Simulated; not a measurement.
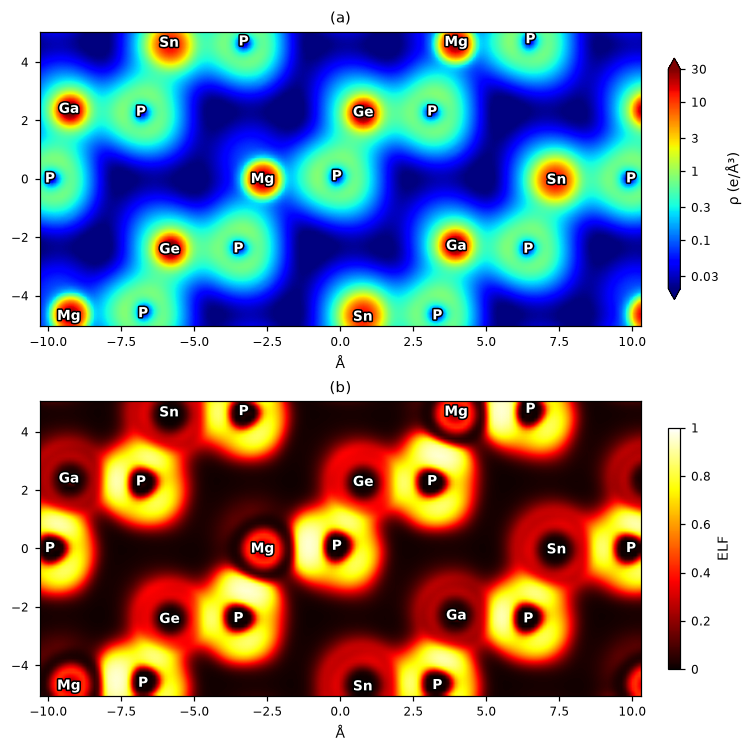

*Mg₃Ga₂Sn₂GeP₈. (a) valence pseudo-density; (b) electron localisation function on the (111) plane of the conventional cell.*

Space group Cm (the run itself found P1); a generated structure, not necessarily the stable one.

Computed with DFT PBE, scalar-relativistic, plane waves, PAW.

The density is the valence pseudo-density of a PAW calculation; it isn't the true density close to the nuclei.

What do the fields say about this system?

The section cuts through Mg, P, Ga, Ge and Sn sites. Ge–P (2.35 Å): ρ at the midpoint is about 0.59 e/Å³; the ELF peaks at about 0.85 in the valence shell of P, 0.9 Å from its nucleus, and is about 0.80 at the midpoint. Sn–P (2.55 Å): the density is about 0.48 e/Å³ at the midpoint; the ELF peaks at about 0.85 in the valence shell of P, 0.9 Å from its nucleus, and is about 0.65 at the midpoint. Ga–P (2.47 Å): ρ at the midpoint is about 0.46 e/Å³; the ELF peaks at about 0.90 in the valence shell of P, 0.9 Å from its nucleus, and is about 0.75 at the midpoint. Mg–P (2.54 Å): ρ at the midpoint is about 0.34 e/Å³; the ELF peaks at about 0.95 in the valence shell of P, 1.0 Å from its nucleus, and is about 0.90 at the midpoint. Between the atoms the lowest density in this plane is 0.01 e/Å³.

Time and hardware: the PBE single point behind this (16 atoms in its input) took 1.8 min on 4 threads of Arm Neoverse V2, with a peak memory of 1.8 GiB. Launch command: `dft run input.yaml --threads 4 --pin off --max-ram 9216MiB --backend cpu --events-out ev --progress --plain --runs-dir out`. The host was shared, so the time is rough. The program was a development build.
